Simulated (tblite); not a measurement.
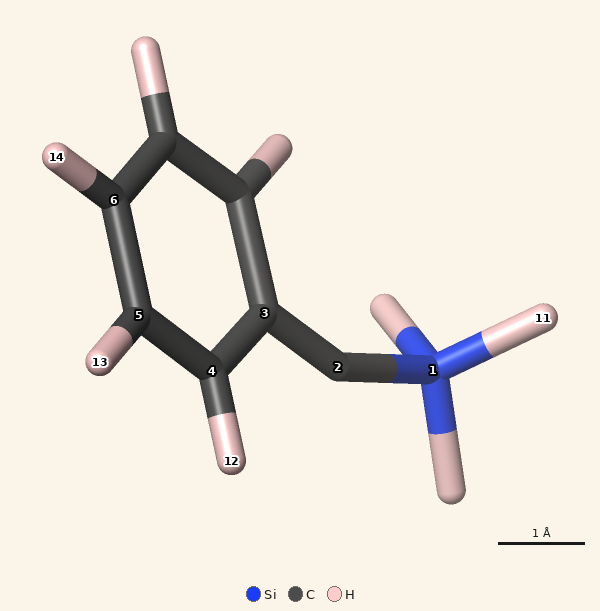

*The structure as given in the input (stick view, seen at an oblique angle; atoms are numbered from 1 in the order of the input).*

## Run report: C₇H₈Si, frequency calculation

System: C₇H₈Si, multiplicity 3, SMILES [SiH3][C]c1ccccc1.
Method: GFN2-xTB harmonic vibrations, gas phase (tblite 0.8.0).

### Input
```
{"job": {"kind": "ir", "xc": "GFN2-xTB", "basis": "xTB"}, "charge": 0, "multiplicity": 3}
Si     3.241939    -0.207572    -0.049897
C      1.471538    -0.617229    -0.139409
C      0.154508    -0.291828    -0.066146
C     -0.868047    -1.262135    -0.282544
C     -2.194248    -0.921029    -0.205250
C     -2.576874     0.385104     0.086030
C     -1.601379     1.355268     0.301960
C     -0.269163     1.041263     0.231543
H      3.538554     1.061868    -0.733309
H      3.991665    -1.285624    -0.703141
H      3.652245    -0.102154     1.356527
H     -0.569290    -2.274577    -0.508610
H     -2.951034    -1.674230    -0.372211
H     -3.622689     0.644290     0.144959
H     -1.897519     2.369931     0.528825
H      0.492197     1.787596     0.399263
```

The first line tells a small driver script what to run in tblite; the rest is the geometry in Å.

Command:
```bash
OMP_NUM_THREADS=1 python <driver script> task.json out
```

### Output
```
mode    cm-1     km/mol
  1     -10.9      0.06
  2      62.0      0.54
  3      72.3      0.61
  4     202.0      0.55
  5     327.3      0.37
  6     356.0      0.01
  7     415.5      9.24
  8     433.1      4.97
  9     503.8     66.57
 10     535.4     78.21
 11     579.1      2.69
 12     633.6      1.94
 13     672.5      1.64
 14     727.3     31.66
 15     787.1    144.85
 16     791.8    387.99
 17     799.9    331.21
 18     831.1      0.01
 19     867.1      0.81
 20     913.6      0.05
 21     918.1      0.00
 22     936.9     15.22
 23     979.9     22.80
 24    1069.5      0.37
 25    1105.3      1.02
 26    1175.0      0.13
 27    1189.2      0.45
 28    1249.0      0.04
 29    1306.0      0.10
 30    1395.5      2.28
 31    1404.4      0.06
 32    1474.9      8.22
 33    1509.8      0.50
 34    1573.1      0.68
 35    2160.7    329.53
 36    2193.4    324.37
 37    2226.5    263.88
 38    3066.9     21.63
 39    3072.0     20.83
 40    3090.5     25.81
 41    3091.9     56.18
 42    3098.1     36.09
```

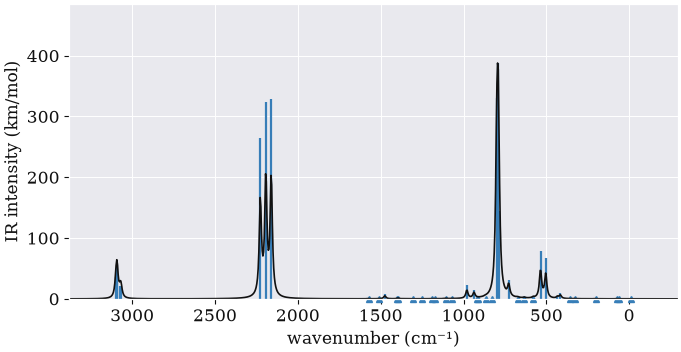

*Harmonic infrared spectrum, unscaled: sticks (degenerate modes added up, dark ones marked on the axis) with a Lorentzian envelope of 16 cm⁻¹ full width, scaled to the tallest stick; imaginary modes are drawn at negative wavenumbers.*

42 modes from 11i to 3098 cm⁻¹, 1 imaginary beyond 8i (11i cm⁻¹): not a clean minimum; so soft a mode can be a shallow saddle, an incomplete relaxation or noise of the force constants. The strongest line is at 792 cm⁻¹ (388 km/mol).

### Key numbers

- outcome: converged
- total energy: −561.5923 eV
- zero-point energy: 71.1880 kcal/mol
- hardware: 1 CPU thread, shared host
- wall time: 0.56 s
- peak memory: 0.18 GiB

Hardware: one thread of Arm Neoverse V1. The machine was shared with other jobs.
